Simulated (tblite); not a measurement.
# SiAsNH6 (SMILES [SiH3]N[AsH2]) at GFN2-xTB

Aim: the vertical singlet–triplet gap of SiAsNH6 at GFN2-xTB, from 2 runs. 

Program for the calculation: tblite 0.8.0.

17 further runs of the same task are left out: 17 set aside as unsound or not needed.

## (1) The structure to begin with

SiAsNH6: 9 atoms, total charge 0, spin state singlet. As SMILES, `[SiH3]N[AsH2]`. Geometry: a GFN2-xTB relaxation, a rough one for these elements and not checked as a minimum. This is one conformer, not always the lowest.

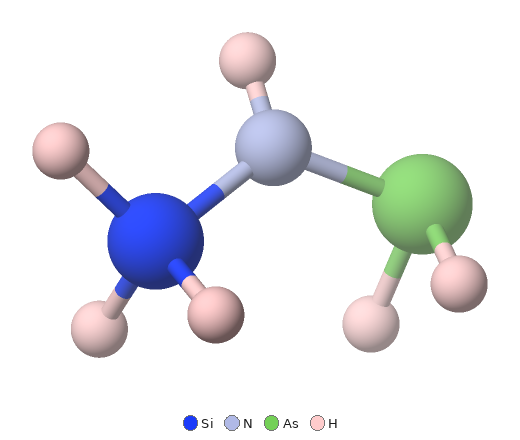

Viewed from a chosen angle; silicon blue, nitrogen light blue, arsenic green, hydrogen pink.

## (2) Energy and gradient at GFN2-xTB

run.py

```python
import json
import numpy as np
from ase import Atoms
from ase.units import Bohr
from tblite.ase import TBLite
from ase.units import kJ, mol as mol_
from ase.units import Debye

mol = Atoms(["Si", "N", "As", "H", "H", "H", "H", "H", "H"], positions=Bohr * np.array([
    [-1.086007, 1.228057, -1.556549],
    [1.592132, 0.476646, 0.159644],
    [1.844656, -1.981680, 2.579079],
    [-1.960345, -0.896637, -3.125342],
    [-0.331307, 3.370591, -3.131919],
    [-3.053306, 1.866369, 0.285254],
    [3.270171, 0.966935, -0.599194],
    [-0.425755, -1.101616, 4.056429],
    [0.149761, -3.928627, 1.332597],
]))
start = mol.get_positions()

mol.calc = TBLite(
    method="GFN2-xTB",
    charge=0,
    accuracy=0.1,
    spin_polarization=1.0,
    verbosity=0,
)
print(f"E: {mol.get_potential_energy() / (kJ / mol_):.6f} kJ/mol")
print(f"Dipole: {np.linalg.norm(mol.get_dipole_moment()) / Debye:.4f} D")
print("Charges:", np.round(mol.get_charges(), 4))
print("Forces (eV/angstrom):")
for a, F in zip(mol, mol.get_forces()):
    print(f"{a.symbol:<2} {F[0]:11.6f} {F[1]:11.6f} {F[2]:11.6f}")
json.dump(dict(energy=mol.get_potential_energy(), forces=mol.get_forces().tolist(), dipole=mol.get_dipole_moment().tolist(), charges=mol.get_charges().tolist(),
               symbols=mol.get_chemical_symbols(), start=start.tolist(), final=mol.positions.tolist()), open("results.json", "w"))
```

Command:

```bash
$ python run.py
```

Standard output:

```text
E: -26499.196617 kJ/mol
Dipole: 0.8546 D
Charges: [ 0.4909 -0.3899  0.1499 -0.0981 -0.1141 -0.0928  0.1475 -0.0405 -0.053 ]
Forces (eV/angstrom):
Si    0.004916   -0.002992    0.010723
N     0.004581    0.003452   -0.015015
As    0.003451   -0.000730    0.002238
H    -0.001830   -0.009455   -0.001235
H     0.003032    0.009107   -0.006695
H    -0.003828    0.003311    0.003090
H    -0.005164   -0.000645    0.006544
H    -0.003772   -0.000536    0.003768
H    -0.001385   -0.001512   -0.003420
```

It took 0.29 s on 1 thread of Intel Xeon at 2.50GHz (Skylake/Cascade Lake), shared host.

## (3) The triplet, same level

job.py

```python
"""GFN2-xTB energy and gradient"""
import json
import numpy as np
from tblite.interface import Calculator

symbols = ["Si", "N", "As", "H", "H", "H", "H", "H", "H"]
numbers = np.array([14, 7, 33, 1, 1, 1, 1, 1, 1])
positions = np.array([  # bohr
    [-1.086007, 1.228057, -1.556549],
    [1.592132, 0.476646, 0.159644],
    [1.844656, -1.981680, 2.579079],
    [-1.960345, -0.896637, -3.125342],
    [-0.331307, 3.370591, -3.131919],
    [-3.053306, 1.866369, 0.285254],
    [3.270171, 0.966935, -0.599194],
    [-0.425755, -1.101616, 4.056429],
    [0.149761, -3.928627, 1.332597],
])

tb = Calculator("GFN2-xTB", numbers, positions, charge=0, uhf=2)
tb.set("verbosity", 0)
tb.set("accuracy", 0.1)
tb.add("spin-polarization", 1.0)
sp = tb.singlepoint()

print(f"Total energy: {sp.get('energy') * 27.211386:.8f} eV")
eps = np.atleast_2d(sp.get("orbital-energies")) * 27.211386
occ = np.atleast_2d(sp.get("orbital-occupations"))
filled = occ.sum(axis=0) if eps.shape[0] == 1 else occ[0]
homo = np.nonzero(filled > 0.5)[0].max()
print("  MO   occupation   energy/eV")
for i in range(max(0, homo - 4), min(eps.shape[1], homo + 5)):
    print(f"{i + 1:4d} {filled[i]:10.4f} {eps[0, i]:12.4f}")
mu = sp.get("dipole") * 2.541746
print(f"Dipole moment: {np.linalg.norm(mu):.4f} D, components " + " ".join(f"{c:.4f}" for c in mu))
q = sp.get("charges")
g = sp.get("gradient")
print("atom     charge      dE/dx        dE/dy        dE/dz   (Eh/bohr)")
for i, s in enumerate(symbols):
    print(f"{s:<2}{i + 1:<3} {q[i]:9.4f} {g[i, 0]:12.7f} {g[i, 1]:12.7f} {g[i, 2]:12.7f}")
print(f"gradient norm {np.linalg.norm(g):.6f} Eh/bohr")
out = {k: np.asarray(sp.get(k)).tolist() for k in ("energy", "gradient", "charges", "dipole", "orbital-energies", "orbital-occupations")}
out.update(symbols=symbols, positions=(positions * 0.529177210903).tolist())
json.dump(out, open("results.json", "w"))
```

Command:

```bash
$ python job.py
```

Standard output:

```text
Total energy: -269.37711472 eV
  MO   occupation   energy/eV
   7     1.0000     -11.7690
   8     1.0000     -11.4871
   9     1.0000     -11.2587
  10     1.0000     -11.1315
  11     0.9997      -5.3511
  12     0.0003      -4.9291
  13     0.0000      -4.4143
  14     0.0000      -4.2053
  15     0.0000      -3.7949
Dipole moment: 1.1541 D, components 0.7729 -0.0759 -0.8537
atom     charge      dE/dx        dE/dy        dE/dz   (Eh/bohr)
Si1      0.3634    0.0323713   -0.0318000    0.0288815
N 2     -0.3045    0.0052078   -0.0093140    0.0267037
As3      0.0551   -0.0242396    0.0471809   -0.0621043
H 4     -0.0503   -0.0070561    0.0074460   -0.0027655
H 5     -0.1157   -0.0018016    0.0016738   -0.0011126
H 6     -0.0771   -0.0031357    0.0030048   -0.0077996
H 7      0.1506   -0.0068215   -0.0058971    0.0026601
H 8     -0.0231    0.0032643   -0.0078320    0.0038492
H 9      0.0015    0.0022111   -0.0044624    0.0116875
gradient norm 0.104533 Eh/bohr
```

It took 0.24 s on 1 thread of Intel Xeon at 2.50GHz (Skylake/Cascade Lake), shared host.

## (4) What came out

At GFN2-xTB:

| quantity | value |
| --- | --- |
| singlet: total energy | -10.09301 Eh |
| singlet: dipole moment | 0.85 D |
| singlet: largest force on an atom | 0.016 eV/Å |
| triplet: total energy | -9.89943 Eh |
| triplet: dipole moment | 1.15 D |
| triplet: HOMO energy (as the program lists it) | -5.35 eV |
| triplet: LUMO energy (as the program lists it) | -4.93 eV |
| triplet: largest force on an atom | 4.200 eV/Å |
| vertical energy of the triplet above the singlet | 5.268 eV |

In words: At this shape the triplet lies 5.27 eV (508 kJ/mol) above the singlet. Mulliken charges (singlet) run from -0.39 on N2 to +0.49 on Si1.
